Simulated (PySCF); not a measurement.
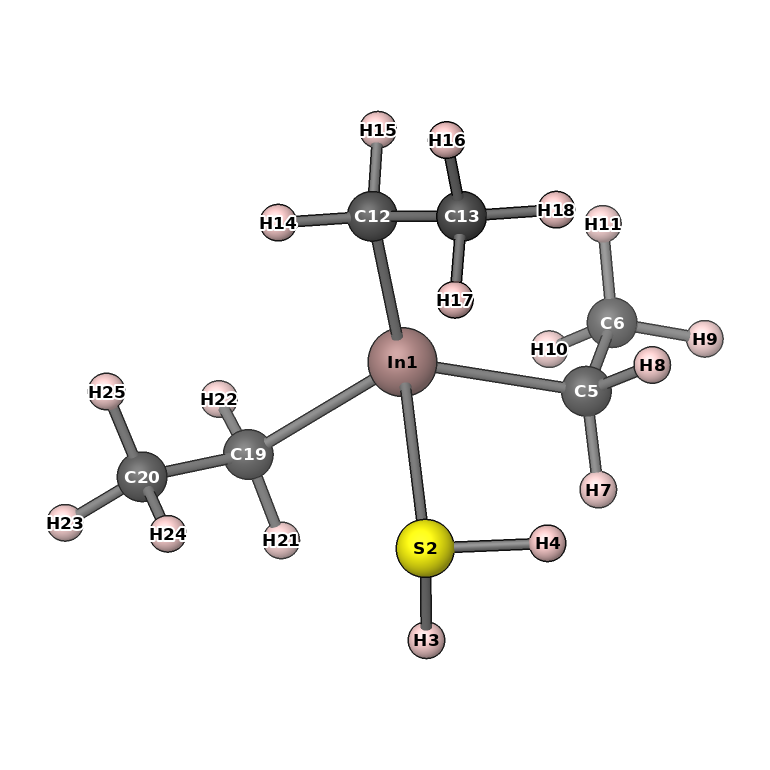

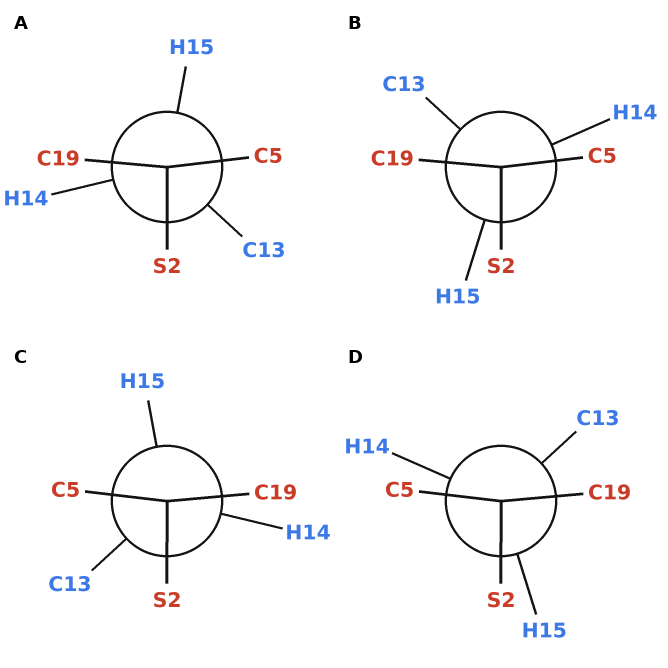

Atoms fade into the background with distance from the viewer. Bonds that would overlap in a projection are set slightly apart. Computed geometry: PBE0-D3(BJ)/def2-SVP optimisation. No frequency run is at hand to confirm it as a minimum.

Q: Which Newman projection shows the view along In1–C12, with In1 in front?

A: C. The torsion angle S2–In1–C12–C13 is 47°, synclinal (gauche).

The PBE0-D3(BJ)/def2-SVP geometry optimisation behind this (25 atoms in its input) took 15 min on one thread of AMD EPYC, with a peak memory of 1.1 GiB. The host was shared, so the time is rough.
